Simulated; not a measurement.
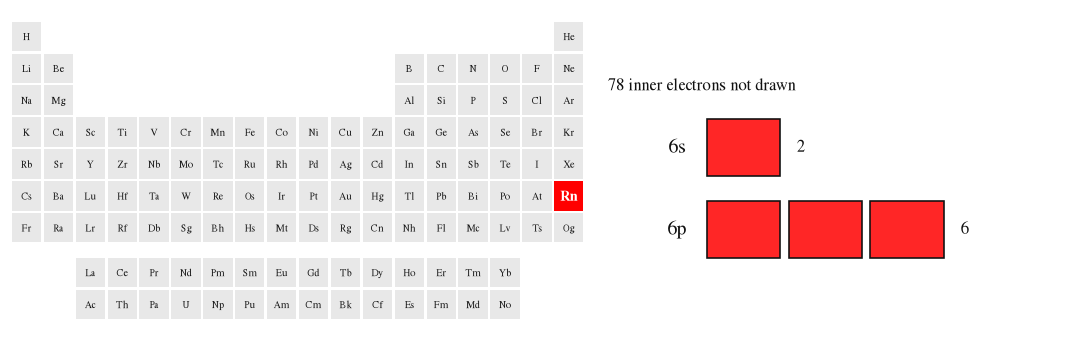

Left, the place of radon in the periodic table; right, the outer shells as the input fills them: a box for each of the 2l + 1 orbitals, shaded by the share of the shell that is filled, with the electron count at the right.

## Atomic calculation for Rn

System: the neutral radon atom in the configuration [Xe] 4f14 5d10 6s2 6p6.
Method: scalar-relativistic Kohn-Sham, BLYP, spin-polarised, spherical densities, point nucleus (the in-house radial solver).

**Input**
```
Z 86
configuration [Rn]
relativity scalar-relativistic
functional b88,lyp
spin polarised
nucleus point
c 137.035999084
```

Energies in input and log are in hartree, lengths in bohr.

Hardware: 1 thread of AMD EPYC, 163 GiB of memory available, shared host.

Launched within a batch (the task file carries these settings):
```bash
python <driver script> task.json out
```

**The program's output**
```
1s      1   1.0000       -3625.74215846
2s      1   1.0000        -660.22450296
2p      1   3.0000        -559.59158994
3s      1   1.0000        -161.90601437
3p      1   3.0000        -133.46632737
3d      1   5.0000        -106.28412591
4s      1   1.0000         -38.58284896
4p      1   3.0000         -29.27624264
4d      1   5.0000         -19.07374770
4f      1   7.0000          -7.95301022
5s      1   1.0000          -7.40405125
5p      1   3.0000          -4.68709339
5d      1   5.0000          -1.69198809
6s      1   1.0000          -0.79939320
6p      1   3.0000          -0.27714149
1s      2   1.0000       -3625.74215846
2s      2   1.0000        -660.22450296
2p      2   3.0000        -559.59158994
3s      2   1.0000        -161.90601437
3p      2   3.0000        -133.46632737
3d      2   5.0000        -106.28412591
4s      2   1.0000         -38.58284896
4p      2   3.0000         -29.27624264
4d      2   5.0000         -19.07374770
4f      2   7.0000          -7.95301022
5s      2   1.0000          -7.40405125
5p      2   3.0000          -4.68709339
5d      2   5.0000          -1.69198809
6s      2   1.0000          -0.79939320
6p      2   3.0000          -0.27714149
Etot -23557.73660207837
Ekin 27038.811716146658
Encl -59127.48926757129
Eh 8951.60766901714
Exc -420.6667196708755
err 5.893958875222599e-09
it 14
```

**Slater integrals of the outer shells (hartree)**

| integral | value |
| --- | --- |
| F0(6p,6p) | 0.3633 |
| F2(6p,6p) | 0.1937 |
| F0(6p,6s) | 0.4091 |
| G1(6p,6s) | 0.2446 |
| F0(6p,5d) | 0.4543 |
| F2(6p,5d) | 0.1375 |
| G1(6p,5d) | 0.0453 |
| G3(6p,5d) | 0.0403 |
| F0(6s,6s) | 0.4841 |
| F0(6s,5d) | 0.5753 |
| G2(6s,5d) | 0.1078 |
| F0(5d,5d) | 0.8364 |
| F2(5d,5d) | 0.4412 |
| F4(5d,5d) | 0.2976 |

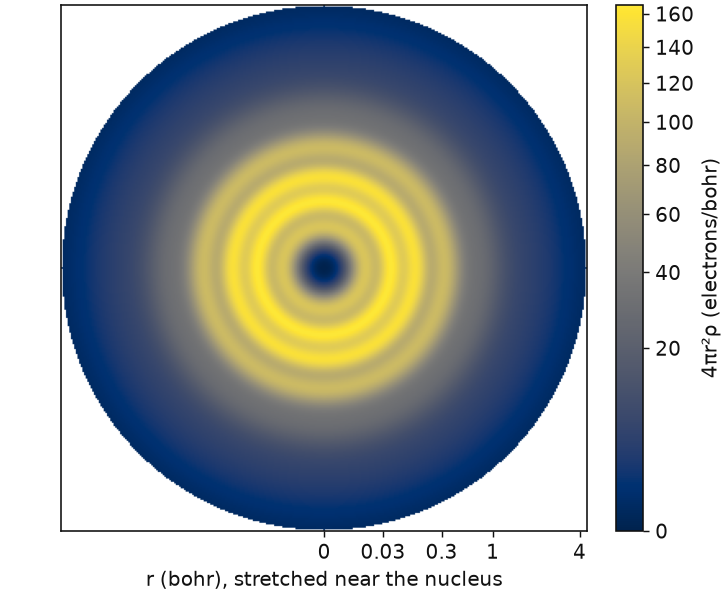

The radial density 4πr²ρ as a disc about the nucleus, with the radius drawn as r to the power 0.3. There are 4 maxima, at r = 0.00973, 0.0463, 0.129 and 0.326 bohr, parted by minima at 0.0192, 0.0824 and 0.233 bohr, inside which lie 1.9, 10.9 and 30.2 electrons. The configuration has 6 principal shells, so not every shell has a maximum of its own.

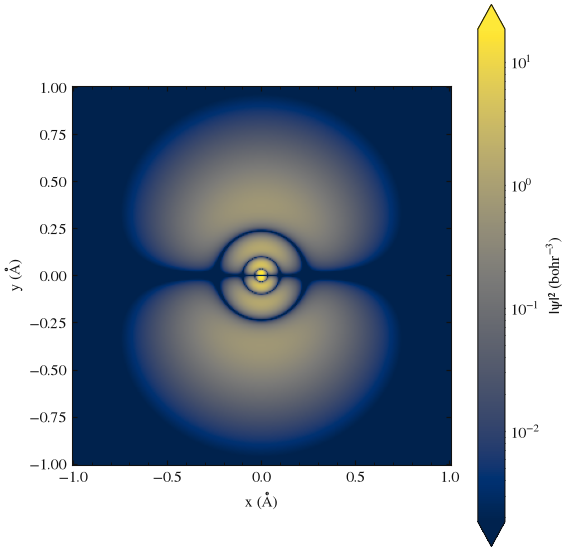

One occupied orbital is shown. In the xy plane through the nucleus, the colour gives |ψ|² on a logarithmic scale. (1 bohr = 0.529 Å.) The radial function comes from the spherical calculation and is multiplied by a real spherical harmonic; the overall sign is chosen so that the largest lobe of P(r) is positive; at the scalar-relativistic level it is the large component. It is 5p(y). It has the nodal plane xz and 3 radial nodes, at r = 0.0652, 0.187 and 0.450 bohr. The outermost maximum of P² lies at 0.801 bohr, ⟨r⟩ = 0.871 bohr, 90 % of the charge lies within 1.25 bohr, and the eigenvalue is −127.5 eV, with 6 electrons in the shell.

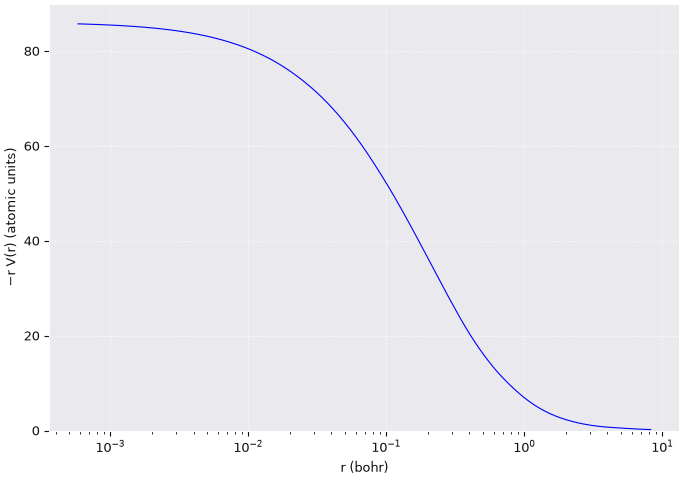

The screened charge −r V(r) of the Kohn-Sham potential. Close to the nucleus it reaches 85.7, near the nuclear charge 86. It falls through 43, midway between the nuclear and the ionic charge, at r = 0.15 bohr, and stands at 0.21 at the end of the plot (r = 8.3 bohr); the net charge is 0. The exact potential would level off one unit above the net charge.

**Key numbers**

- outcome: converged
- total energy: −23557.7366 hartree
- kinetic energy: 27038.8117 hartree
- electron–nucleus energy: −59127.4893 hartree
- Hartree energy: 8951.6077 hartree
- exchange–correlation energy: −420.666720 hartree
- radius at density 0.001 e/bohr³: 4.59 bohr
- SCF iterations: 14

Time and hardware: the run behind this took 0.32 s of wall time on one thread of AMD EPYC 7R43. The machine was shared with other jobs, which can slow a run.
